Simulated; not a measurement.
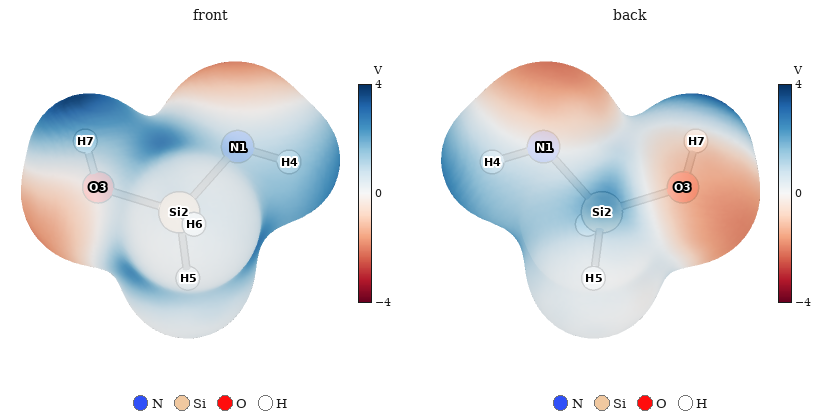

Figure 1: H4NOSi (doublet). The electrostatic potential painted on the density surface at 0.004 e/bohr³, seen from the front and from behind; the colour scale runs from red (negative) to blue (positive).

Geometry: PBE0-D4/def2-TZVP.

All numbers below come from isolated molecule in a Gaussian basis; Hartree-Fock.

Input file:

```
crystal:
  periodic: [false, false, false]
  atoms:
    - symbol: "N"
      position_ang: [-1.219700, -0.362600, 0.666700]
    - symbol: Si
      position_ang: [0.116600, 0.212100, -0.290000]
    - symbol: O
      position_ang: [1.398500, -0.795100, -0.146900]
    - symbol: H
      position_ang: [-2.101000, 0.125500, 0.496300]
    - symbol: H
      position_ang: [-0.184300, 0.263000, -1.742100]
    - symbol: H
      position_ang: [0.414600, 1.577200, 0.236200]
    - symbol: H
      position_ang: [1.636600, -1.088000, 0.734200]
basis:
  gaussian:
    orbitals: def2-SVP
hamiltonian:
  xc: hf
accuracy: high
output:
  forces: true
  orbitals: {seedname: orbitals}
magnetization:
  spin_polarized: true
  initial_magnetization: 1
```

Command:

```sh
dft run input.yaml --threads 1 --pin off --max-ram 2610MiB --events-out events.jsonl --progress --plain --runs-dir runs
```

### Where is the surface potential most negative and most positive?

The most negative region (about −2.0 V) lies over N1, the most positive (about +3.6 V) over H7. N1 is a likely acceptor of a hydrogen bond.

The run behind this (7 atoms in its input) took 5.7 s on one thread of AMD EPYC 7R43 (Zen 3). The host was shared, and the program was a development build.
